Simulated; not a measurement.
**Resistivity from frozen vibrations: Re(0001) with 2 thermally displaced layers, 2x2**

Wanted: the phonon-limited resistivity of Re at 80 K by the Landauer route.

Main program and level: unnamed code; plane-wave DFT, PBE, PAW files; ballistic transport by layer matching (Landauer), zero bias; PAW set soft_1.

### Step 1. The starting structure

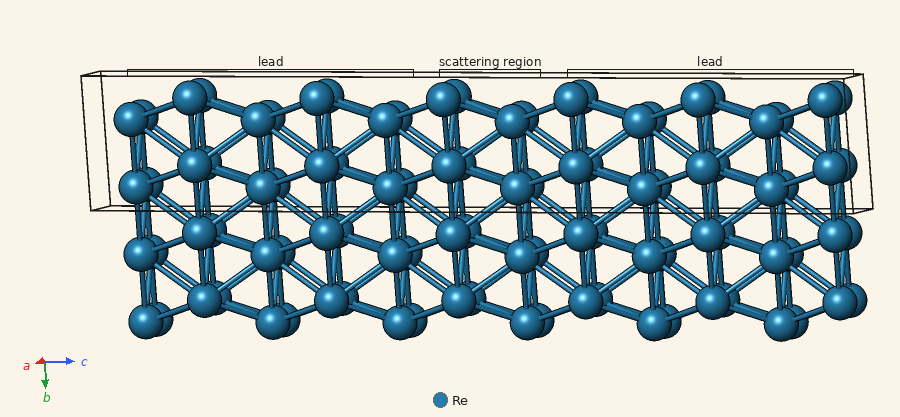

Start, viewed from the side, with the c axis across the page; rhenium blue. 1×2×1 cells are drawn.

The cell holds 48 atoms: 48 Re. Cell: a = 5.522 Å, b = 5.522 Å, c = 26.749 Å, α = 90.0°, β = 90.0°, γ = 120.0°. It derives from Re. Regions: lead, 40 atoms (40 Re); scattering region, 8 atoms (8 Re). The structure is stacked along c, and the current runs across the ab planes.

### Step 2. With 2 displaced layers

Each atom of 2 layers is moved at random, by amounts drawn from a normal law 0.0236 Å wide in each direction from the Debye model (430 K) at 80 K. The layers about the cell's end stay perfect and serve as the lead. Disorder leaves little or no symmetry, which makes such runs dear. Energies from -0.05 to 0.05 eV in steps of 0.05 eV are too few for the program's thermal sum, so it prints no conductance; for a metal the transmission near the Fermi level serves, at a fraction of the cost.

Contents of input.yaml:

```yaml
crystal:
  lattice:
    - [5.5216, 0.0, 0.0]
    - [-2.7608, 4.7818458695, 0.0]
    - [0.0, 0.0, 26.7492]
  atoms:
    - { symbol: Re, position: [0.1666666667, 0.3333333333, 0.0416666667] }
    - { symbol: Re, position: [0.1666666667, 0.8333333333, 0.0416666667] }
    - { symbol: Re, position: [0.6666666667, 0.3333333333, 0.0416666667] }
    - { symbol: Re, position: [0.6666666667, 0.8333333333, 0.0416666667] }
    - { symbol: Re, position: [0.3333333333, 0.1666666667, 0.125] }
    - { symbol: Re, position: [0.3333333333, 0.6666666667, 0.125] }
    - { symbol: Re, position: [0.8333333333, 0.1666666667, 0.125] }
    - { symbol: Re, position: [0.8333333333, 0.6666666667, 0.125] }
    - { symbol: Re, position: [0.1666666667, 0.3333333333, 0.2083333333] }
    - { symbol: Re, position: [0.1666666667, 0.8333333333, 0.2083333333] }
    - { symbol: Re, position: [0.6666666667, 0.3333333333, 0.2083333333] }
    - { symbol: Re, position: [0.6666666667, 0.8333333333, 0.2083333333] }
    - { symbol: Re, position: [0.3333333333, 0.1666666667, 0.2916666667] }
    - { symbol: Re, position: [0.3333333333, 0.6666666667, 0.2916666667] }
    - { symbol: Re, position: [0.8333333333, 0.1666666667, 0.2916666667] }
    - { symbol: Re, position: [0.8333333333, 0.6666666667, 0.2916666667] }
    - { symbol: Re, position: [0.1666666667, 0.3333333333, 0.375] }
    - { symbol: Re, position: [0.1666666667, 0.8333333333, 0.375] }
    - { symbol: Re, position: [0.6666666667, 0.3333333333, 0.375] }
    - { symbol: Re, position: [0.6666666667, 0.8333333333, 0.375] }
    - { symbol: Re, position: [0.3335445467, 0.1660152479, 0.458897871] }
    - { symbol: Re, position: [0.33246059, 0.6640252418, 0.4586520822] }
    - { symbol: Re, position: [0.8412370431, 0.1713367922, 0.4577129851] }
    - { symbol: Re, position: [0.8263927276, 0.6635932547, 0.4583697625] }
    - { symbol: Re, position: [0.1561983358, 0.3322544556, 0.5405683863] }
    - { symbol: Re, position: [0.1621976763, 0.8306495524, 0.5413878456] }
    - { symbol: Re, position: [0.6709948628, 0.3384740431, 0.5415533623] }
    - { symbol: Re, position: [0.6708619978, 0.8300532097, 0.5419765256] }
    - { symbol: Re, position: [0.3333333333, 0.1666666667, 0.625] }
    - { symbol: Re, position: [0.3333333333, 0.6666666667, 0.625] }
    - { symbol: Re, position: [0.8333333333, 0.1666666667, 0.625] }
    - { symbol: Re, position: [0.8333333333, 0.6666666667, 0.625] }
    - { symbol: Re, position: [0.1666666667, 0.3333333333, 0.7083333333] }
    - { symbol: Re, position: [0.1666666667, 0.8333333333, 0.7083333333] }
    - { symbol: Re, position: [0.6666666667, 0.3333333333, 0.7083333333] }
    - { symbol: Re, position: [0.6666666667, 0.8333333333, 0.7083333333] }
    - { symbol: Re, position: [0.3333333333, 0.1666666667, 0.7916666667] }
    - { symbol: Re, position: [0.3333333333, 0.6666666667, 0.7916666667] }
    - { symbol: Re, position: [0.8333333333, 0.1666666667, 0.7916666667] }
    - { symbol: Re, position: [0.8333333333, 0.6666666667, 0.7916666667] }
    - { symbol: Re, position: [0.1666666667, 0.3333333333, 0.875] }
    - { symbol: Re, position: [0.1666666667, 0.8333333333, 0.875] }
    - { symbol: Re, position: [0.6666666667, 0.3333333333, 0.875] }
    - { symbol: Re, position: [0.6666666667, 0.8333333333, 0.875] }
    - { symbol: Re, position: [0.3333333333, 0.1666666667, 0.9583333333] }
    - { symbol: Re, position: [0.3333333333, 0.6666666667, 0.9583333333] }
    - { symbol: Re, position: [0.8333333333, 0.1666666667, 0.9583333333] }
    - { symbol: Re, position: [0.8333333333, 0.6666666667, 0.9583333333] }
kpoints:
  mp_grid: { grid: [5, 5, 1] }
hamiltonian:
  xc: pbe
  pseudopotentials: { kind: paw, paw: { folder: soft_1 } }
scf:
  occupations: { method: fermi_dirac, width: 0.1 }
output:
  transmission:
    leads: [[0, 8]]
    kmesh: [10, 10]
    e_range: [-0.05, 0.05]
    de: 0.05
  write_potential: true
  write_density: true
  volumetric_format: npy
  elf: true
```

Run with:

```console
$ dft run input.yaml --threads 4 --pin off --max-ram 15360MiB --backend cpu --events-out ev --progress --plain --runs-dir out
```

Numbers of over 12 decimals in the logs are rounded to 6 here.

Log:

```text
Engine: dft, aarch64-unknown-linux-gnu
Pseudopotentials: kind: paw
Pseudopotential: Re, paw, valence charge 15, recommended cutoff 420 eV (normal), soft_1/Re.paw
Functional definition: PBE
  parameter kappa = 0.804
  parameter beta = 0.066725
  exchange = pbe_x(kappa = kappa, mu = beta*pi^2/3)
  correlation = pbe_c(beta = beta)
Crystal: 48 atoms, lattice volume = 706.271 Å³
Basis set: ecut = 420 eV, 13787 PW (Γ)
Bands: 432, of which v1, the nominal top of the filled ones, is band 360 counted from 1 (359 counted from 0)
Symmetry: 1 space group operations
Space group: P1 (ITA 1), of the structure as read, at distance tolerance 8.9e-5 Å
k-points: 13 of 25 (time reversal used)
Non-local potential: Re, projectors of the file, l = 0: 3, l = 1: 2, l = 2: 2, l = 3: 1
PAW form: soft (Blöchl's): semilocal exchange-correlation on the pseudo side does not see the compensation charge
PAW one-centre angular grid: Re, 590 points (default); XC on 64 Gauss nodes
Initial density: superposition of atomic densities (chi_scale 0.1, normalization cell)
Initial wavefunctions: pseudopotential atomic-orbital guess
Functional: x = pbe(κ = 0.804, μ = 0.219515), c = pbe(β = 0.066725)
SCF iter   1: F=—  HF=-521735.437175 eV  |F-HF|=—  |Δ(HF+E_count)|=         —  Δρ=6.03e-2  dr2=2.40e1  ethr=3.10e-3  ⟨swp⟩=5.0  Hψ=16909  notcnv=0  defer=1
preconditioner: auto → Kerker (q_TF=auto, 2.737 Å⁻¹)  [metal: Δε(μ)=0.019 eV  Ē_g=5.680 eV  σ=0.100 eV  W_gap=0.05  n_scr=268 (ndim 8)  ℏωp=25.6 eV  f_vac=0.000  D(μ)=42.33/eV (n_scr^D=406)]
SCF iter   2: F=—  HF=-521729.238400 eV  |F-HF|=—  |Δ(HF+E_count)|=    6.20e0  Δρ=3.47e-2  dr2=7.60e0  ethr=3.10e-3  ⟨swp⟩=2.0  Hψ=6917  notcnv=0  defer=285
SCF iter   3: F=—  HF=-521726.639885 eV  |F-HF|=—  |Δ(HF+E_count)|=    2.60e0  Δρ=3.47e-3  dr2=3.17e-2  ethr=1.06e-3  ⟨swp⟩=2.7  Hψ=10125  notcnv=0  defer=285
SCF iter   4: F=—  HF=-521726.651529 eV  |F-HF|=—  |Δ(HF+E_count)|=   1.16e-2  Δρ=5.20e-4  dr2=1.58e-3  ethr=4.40e-6  ⟨swp⟩=2.8  Hψ=11264  notcnv=0  defer=235
SCF iter   5: F=—  HF=-521726.651396 eV  |F-HF|=—  |Δ(HF+E_count)|=   1.34e-4  Δρ=8.14e-5  dr2=2.22e-5  ethr=2.19e-7  ⟨swp⟩=2.5  Hψ=9803  notcnv=0  defer=235
SCF iter   6: F=—  HF=-521726.652848 eV  |F-HF|=—  |Δ(HF+E_count)|=   1.45e-3  Δρ=1.16e-5  dr2=4.98e-7  ethr=3.09e-9  ⟨swp⟩=2.2  Hψ=9810  notcnv=0  defer=235
SCF iter   7: F=-521726.652848 eV  HF=-521726.652848 eV  |F-HF|=4.31e-9  |Δ(HF+E_count)|=   9.62e-8  Δρ=1.64e-6  dr2=1.42e-8  ethr=1.39e-11  ⟨swp⟩=7.3  Hψ=13400  notcnv=0
SCF 1 converged in 7 iterations: F = -521726.652848 eV  dr2 = 1.42e-8
  greatest PAW one-centre occupation: 1.000 electrons in one spin orbital (limit 2), on the Re atom at site 24 (counted from 0), in its partial waves of l = 0
transmission: 261 of 2600 steps passed
transmission: 520 of 2600 steps passed
[...]
transmission: 2600 of 2600 steps passed
SCF converged after 7 iterations
Free energy (F): -521726.652848 eV
Harris-Foulkes:  -521726.652848 eV  (|F-HF|=4.31e-9)
Internal energy: -521725.317792 eV  (E = F + TS)
E sigma→0 (E₀):  -521725.985320 eV
Entropy (-TS):   -1.335056 eV (-27.814 meV/atom)
Fermi energy:    24.052095 eV
--- Per-component energies (eV) ---
  E_band       = -3396.557323
  E_kinetic    = 25120.807382
  E_local      = -37062.545750  (includes V_loc(G=0)·N_el)
  E_nonlocal   = 3847.271573
  E_hartree    = 12955.527056
  E_xc         = -17123.728680
  E_vxc        = -13936.369203  (∫ρ·V_xc dr)
  E_paw        = -417822.022418  (= ΣΔE_a)
  E_vpaw       = -7276.764458  (= ΣTr[D̂ρ^β])
  E_aug_tail   = 0.002453  (compensation charges beyond the density's cutoff)
  E_ewald      = -91640.629408
  E_smearing   = -1.335056  (= −TS)
  E_closure    = 0.000000  (closes the sum)
  Σ components = -521726.652848   (vs F -521726.652848, Δ=0.00e0)
--- Band table (eV; the first three rows and the last of 13) ---
  k-point 0: bands = [... 356 lower, 24.4429, 24.4468, 24.6493, 24.6675, 24.6747, 24.6770, 24.6864, 24.9442, ... 68 higher]
  k-point 1: bands = [... 356 lower, 24.1347, 24.1710, 24.1777, 24.3202, 24.3319, 24.3383, 24.3434, 24.4107, ... 68 higher]
  k-point 2: bands = [... 356 lower, 23.5693, 23.6592, 23.8566, 23.8597, 23.9077, 23.9782, 23.9965, 24.0000, ... 68 higher]
  k-point 12: bands = [... 356 lower, 23.7151, 23.8165, 23.8193, 23.8683, 23.8734, 24.1010, 24.1628, 24.1671, ... 68 higher]
--- Transmission ---
  basis      : 235 plane waves across, 50 finite elements along
  points     : 52, standing for a mesh of 10 x 10
  energies   : 3 from -0.050000 to 0.050000 eV about the Fermi level, 0.050000 eV apart; the leads are filled to 0.000000 eV, and channels, transmission and decay are at 0.000000 eV
  crystal 0  : Re8, at the sites [0, 8], period 4.4582 Å, over 22.29 Å; its Hamiltonian steps by up to 3.9 meV
    offset         : up to 0.0000 Å between an atom of the period and one for which it stands
    channels       : 5.380000e0 a spin
    conductance    : none, the energies end too early or step too widely for 300 K: set another output.transmission.e_range or a lower de, or, where they end at an eighth of basis.ecutwfc, a higher one
  junction   : crystal 0 to crystal 0, 0.70 to 22.99 Å
    transmission   : 5.283249e0 a spin
    conductance    : none, the energies end too early or step too widely for 300 K: set another output.transmission.e_range or a lower de, or, where they end at an eighth of basis.ecutwfc, a higher one
```

Elapsed: 12 min, on 4 threads of Arm Neoverse V1, shared host; peak memory 6.5 GiB.

Reading the cycles: dr2 is the Hartree energy of the density residual (eV), the measure of convergence; HF is the Harris–Foulkes estimate of the energy, which meets the free energy F at convergence.

Numbers from this step:

```
free energy                                    : -521726.6528 eV
energy at zero smearing                        : -521725.9853 eV
Fermi energy                                   : 24.05 eV
cell area                                      : 26.40 Å²
transmission per spin nearest the Fermi level  : 5.283
open channels per spin nearest the Fermi level : 5.38
step of the lead's potential                   : 3.9 meV
```

Per spin. The transmission, zone mean by energy, zero at the Fermi level:

```csv
energy (eV),"transmission, zone mean"
-0.0500,5.21
0.0000,5.28
0.0500,5.01
```

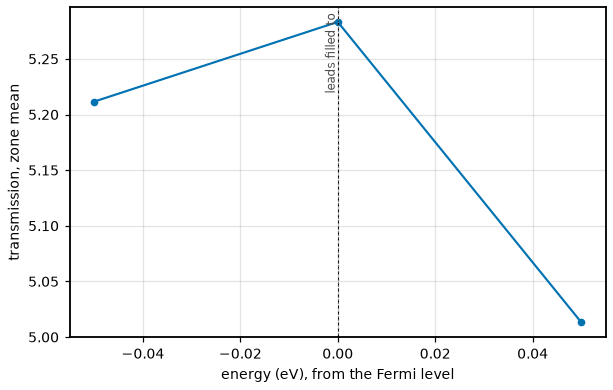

Transmission, zone mean, plotted against energy.

Per spin. The open channels, zone mean, lead by energy, zero at the Fermi level:

| energy (eV) | open channels, zone mean, lead |
| --- | --- |
| -0.0500 | 5.32 |
| 0.0000 | 5.38 |
| 0.0500 | 5.12 |

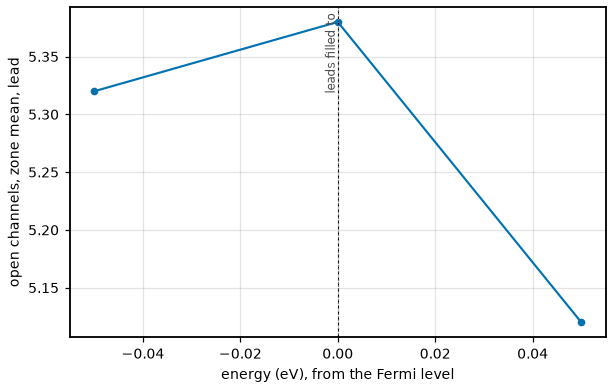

Open channels, zone mean, lead, plotted against energy.

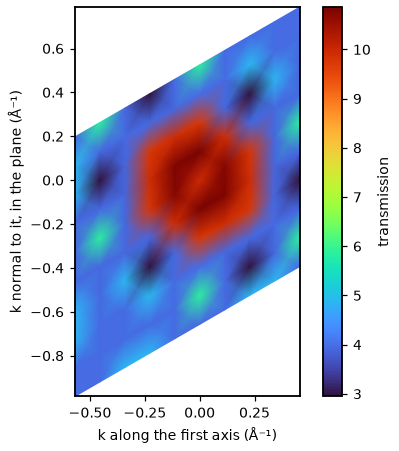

Transmission over k1 and k2. At 0.0000 eV from the Fermi level.

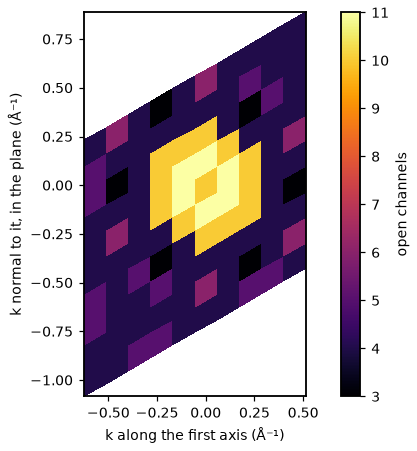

Open channels over k1 and k2. At 0.0000 eV from the Fermi level.

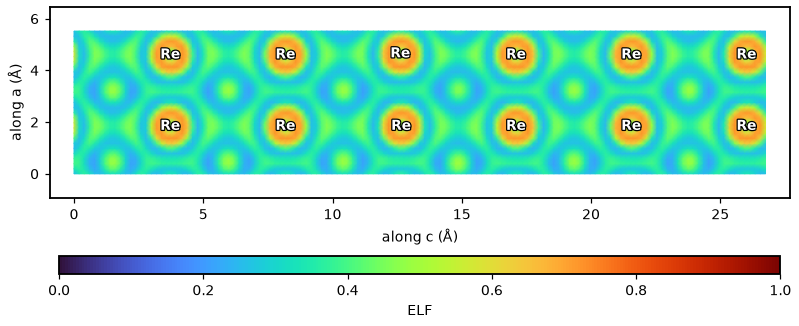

ELF in the ca plane at fractional y = 0.166, with atoms of Re within 0.2 Å of it. It is the smooth field of the valence electrons, not physical close to the nuclei.

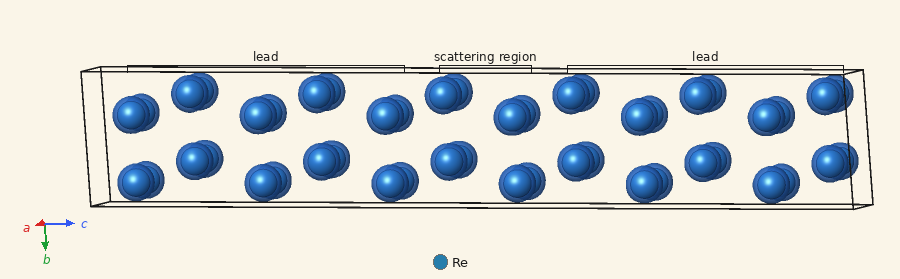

Surface of ELF = 0.65.

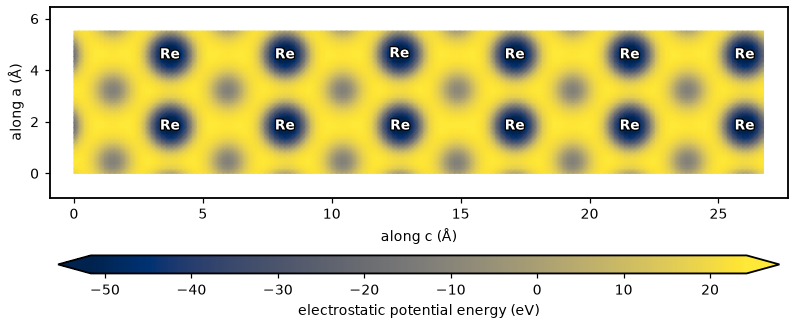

Electrostatic potential energy in the ca plane at fractional y = 0.166, with atoms of Re within 0.2 Å of it. With pseudopotentials it is smooth inside the atoms' cores, unlike the true potential.

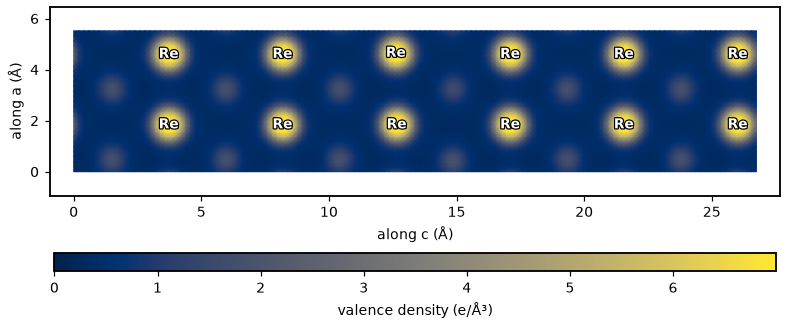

Valence density in the ca plane at fractional y = 0.166, with atoms of Re within 0.2 Å of it. It is the smooth field of the valence electrons, not physical close to the nuclei.

Over the solved energies the transmission per spin lies between 5.01 and 5.28, out of 5.27 channels of the lead on average (up to 5.38).

[end of part 1 of 2]

[Logs are printed without paths, hosts, clocks, repeated set-up lines and the standing remarks that a program may print on its own settings, such as how far it seeks lower states.]

[Hosts, paths, dates, database ids (printed as entryN), source tags and the programs' standing remarks are cut or masked in the printed files.]
